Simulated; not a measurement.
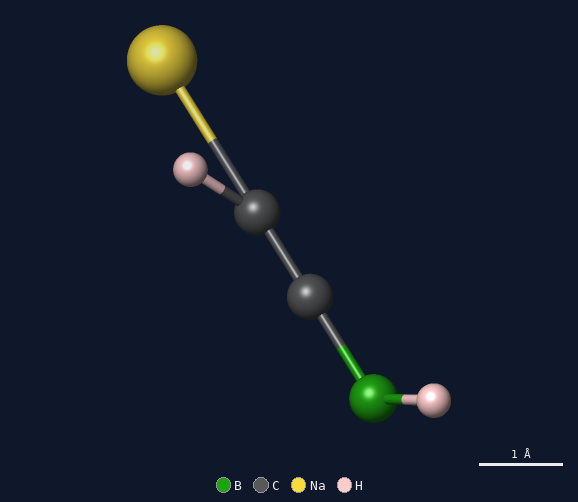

Starting geometry of the run.

Input file:

```yaml
crystal:
  periodic: [false, false, false]
  atoms:
    - {symbol: B, position_ang: [0.105262, 1.304005, 0.178328]}
    - {symbol: C, position_ang: [-0.014589, -0.162738, -0.023213]}
    - {symbol: C, position_ang: [-0.113191, -1.383193, -0.190636]}
    - {symbol: Na, position_ang: [-0.287575, -3.583318, -0.488742]}
    - {symbol: H, position_ang: [0.542597, -2.205193, -0.056997]}
    - {symbol: H, position_ang: [0.201308, 1.768549, 1.281152]}
basis:
  gaussian: {orbitals: def2-SVP}
hamiltonian: {xc: pbe, dispersion: d4}
relax: {f_tol: 0.03, max_steps: 250}
```

Command:

```sh
dft run in.yaml --threads 2 --pin off --events-out ev --progress --plain --max-ram 4352MiB
```

Result (its end):

```
mean field -7184.96478837 eV, -264.0425858285 hartree, gradient 1.2e-5 eV, S^2 0.000000; 1 other end points of the search recorded, 0 dependent functions left out
the calculation of the forces begins
reference -7184.96483025 eV, -264.0425873675 hartree; 15, 15 occupied and 52, 52 virtual orbitals, 761 factors
Total energy: -7185.06680949 eV, -264.0463350354 hartree
Atom 0 at    -0.417717     0.551353     0.162504 Å, force     0.000509    -0.002107    -0.000079 eV/Å
Atom 1 at     0.360689    -0.628899     0.284855 Å, force    -0.004438    -0.008563    -0.003299 eV/Å
Atom 2 at     0.721160    -1.899373     0.169734 Å, force     0.004793     0.004467     0.004637 eV/Å
Atom 3 at    -1.408883    -1.757743    -0.901868 Å, force     0.005907     0.002744     0.003234 eV/Å
Atom 4 at     1.687497    -2.253788     0.588202 Å, force    -0.006941     0.001882    -0.004384 eV/Å
Atom 5 at    -0.508933     1.726562     0.396465 Å, force     0.000169     0.001577    -0.000108 eV/Å
Dipole moment:    -0.780454    -0.564401    -0.538994 e Å
```

Timing: the run behind this (6 atoms in its input) took 27 s of wall time on 2 threads of Arm Neoverse V2. The host was shared, and the program was a development build.
